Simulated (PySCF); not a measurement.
# triplet CCl2 at 4 levels

We compute a comparison of 4 runs (UM06-2X/STO-6G, UMP2/STO-6G, NEVPT2(4,4)/STO-6G, ROCCSD(T)/STO-6G) of triplet CCl2. The job is set up through a Python script.

The calculation is run with PySCF 2.14.0.

27 further runs of the same task are left out: 11 that didn't finish, 16 set aside as unsound or not needed.

## 1. The system as given

CCl2: 3 atoms, total charge 0, spin state triplet. As SMILES of the parent species, `Cl[C]Cl`. The coordinates come from a PBE0-D4/def2-TZVP relaxation. That shape belongs to the parent species and isn't relaxed for this state.

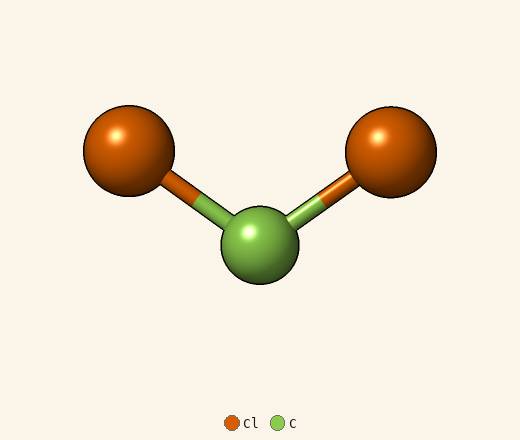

Viewed from a chosen angle; chlorine orange, carbon green.

## 2. A single-point energy at UM06-2X/STO-6G (run 1)

Contents of mol.xyz:

```xyz
3
CCl2
Cl     1.236700    -0.329300     0.644300
C     -0.231600    -0.585100    -0.189800
Cl    -1.005100     0.914500    -0.454500
```

Contents of calc.py:

```python
from pyscf import gto, dft

molecule = gto.Mole()
molecule.atom = 'mol.xyz'
molecule.spin = 2
molecule.basis = 'sto-6g'
molecule.max_memory = 1860
molecule.verbose = 4
molecule.build()

mf = dft.UKS(molecule)
mf.xc = 'm06-2x'
mf.grids.level = 5
mf.conv_tol = 1e-10
mf.kernel()
if not mf.converged:
    mf = mf.newton().run(mf.mo_coeff, mf.mo_occ)

energy = mf.e_tot
print('E(%s) = %.9f' % ('M06-2X', energy))
```

Run with:

```sh
$ OMP_NUM_THREADS=1 python calc.py
```

The log of the run:

```text
PySCF version 2.14.0

[... 53 lines left out ...]
WARN: HOMO -0.0654485072057932 >= LUMO -0.244402569111105
[... 42 lines left out ...]
converged SCF energy = -954.999681935387  <S^2> = 2.0055857  2S+1 = 3.0037215
E(M06-2X) = -954.999681935
```

Run time: 7.8 s. Hardware: 1 thread of AMD EPYC 7R43 (Zen 3), shared host; peak memory 0.23 GiB.

## 3. The energy at UMP2/STO-6G (run 2)

Contents of input.py:

```python
from pyscf import gto, scf, mp

mol = gto.M(
    atom='Cl 1.236700 -0.329300 0.644300; C -0.231600 -0.585100 -0.189800; Cl -1.005100 0.914500 -0.454500',
    spin=2,
    basis='sto-6g',
    max_memory=1860,
    verbose=3,
)

mf = scf.UHF(mol)
mf.conv_tol = 1e-10
mf.kernel()
if not mf.converged:
    mf = mf.newton().run(mf.mo_coeff, mf.mo_occ)

pt = mp.MP2(mf, frozen=11).run()
etot = pt.e_tot
print(f'total energy: {etot:.8f} hartree')
```

Run with:

```sh
$ OMP_NUM_THREADS=1 python input.py
```

The log of the run:

```text
WARN: HOMO 0.0253153112198108 >= LUMO -0.221424449164173

converged SCF energy = -953.623388308594  <S^2> = 2.0132517  2S+1 = 3.0088215
E(UMP2) = -953.664649701027  E_corr = -0.0412613924330468
E(SCS-UMP2) = -953.666672095433  E_corr = -0.04328378683896
total energy: -953.66464970 hartree
```

Wall time 1.4 s (1 thread of AMD EPYC 7R43 (Zen 3), shared host); peak memory 0.11 GiB.

## 4. A single-point energy at NEVPT2(4,4)/STO-6G (run 3)

Contents of calc.py:

```python
import numpy
from pyscf import gto, scf, mp, mcscf, mrpt

molecule = gto.M(
    atom=[
    ('Cl', (1.236700, -0.329300, 0.644300)),
    ('C', (-0.231600, -0.585100, -0.189800)),
    ('Cl', (-1.005100, 0.914500, -0.454500)),
],
    max_memory=1860,
    charge=0,
    spin=2,
    basis='sto-6g',
    verbose=4,
)

calc0 = molecule.ROHF()
calc0.conv_tol = 1e-10
calc0.kernel()
if not calc0.converged:
    calc0 = calc0.newton().run(calc0.mo_coeff, calc0.mo_occ)

pt = mp.MP2(scf.addons.convert_to_uhf(calc0)).run()
noons, natorbs = mcscf.addons.make_natural_orbitals(pt)
print('natural occupations', numpy.round(noons[:40], 4))
cas = mcscf.CASSCF(calc0, 4, 4)
cas.fix_spin_(ss=2.0)
cas.natorb = True
cas.kernel(natorbs)
e_pt2 = mrpt.NEVPT(cas).kernel()
etot = cas.e_tot + e_pt2
print('E(%s) = %.9f' % ('NEVPT2', etot))
```

Run with:

```sh
$ OMP_NUM_THREADS=1 python calc.py
```

The log of the run:

```text
PySCF version 2.14.0

[... 57 lines left out ...]
converged SCF energy = -953.620885865929
[... 64 lines left out ...]
1-step CASSCF converged in   8 macro ( 86 JK  21 micro) steps
[... 14 lines left out ...]
CASSCF energy = -953.624111743617
[... 26 lines left out ...]
Nevpt2 Energy = -0.043371369014494
E(NEVPT2) = -953.667483113
```

Run time: 1.7 s. Hardware: 1 thread of AMD EPYC 7R43 (Zen 3), shared host; peak memory 0.12 GiB.

## 5. The energy at ROCCSD(T)/STO-6G (run 4)

Contents of calc.py:

```python
from pyscf import gto, cc

mol = gto.M(
    atom='Cl 1.236700 -0.329300 0.644300; C -0.231600 -0.585100 -0.189800; Cl -1.005100 0.914500 -0.454500',
    charge=0,
    spin=2,
    basis='sto-6g',
    max_memory=1860,
    verbose=3,
)

mf = mol.ROHF()
mf.conv_tol = 1e-10
mf.kernel()
if not mf.converged:
    mf = mf.newton().run(mf.mo_coeff, mf.mo_occ)

mycc = cc.CCSD(mf, frozen=11)
mycc.kernel()
e_t = mycc.ccsd_t()
etot = mycc.e_tot + e_t
print('Final energy', etot)
```

Run with:

```sh
$ OMP_NUM_THREADS=1 python calc.py
```

The log of the run:

```text
converged SCF energy = -953.620885865929

WARN: RCCSD method does not support ROHF method. ROHF object is converted to UHF object and UCCSD method is called.

E(UCCSD) = -953.6791419331087  E_corr = -0.05825606717934684
UCCSD(T) correction = -0.00144935115271991
Final energy -953.6805912842614
```

Run time: 1.3 s. Hardware: 1 thread of AMD EPYC 7R43 (Zen 3), shared host; peak memory 0.12 GiB.

## 6. The series

```csv
run,level,integration grid,frozen core orbitals,energy (Eh),dipole moment (D) of the reference,⟨S²⟩,wall time
1,UM06-2X/STO-6G,5,–,-954.999682,0.93,2.006,7.8 s
2,UMP2/STO-6G,–,11,-953.664650,1.38,2.013,1.4 s
3,"NEVPT2(4,4)/STO-6G",–,–,-953.667483,1.39,–,1.7 s
4,ROCCSD(T)/STO-6G,–,11,-953.680591,1.39,2.000,1.3 s
```

## 7. Summary of results

| quantity | value |
| --- | --- |
| run 4: total energy | -953.68059 Eh |
| run 4: dipole moment (Hartree–Fock density) | 1.39 D |
| run 4: correlation energy (11 core orbitals frozen) | -59.7 mEh |
| run 4: (T) correction | -1.45 mEh |
| run 4: ⟨S²⟩ of the reference determinant | 2.000 |
| run 4: T1 diagnostic | 0.016 |

In runs 1, 2, 3, 4 the basis is minimal, so the values are rough. All runs together took 12 s, the longest 7.8 s.
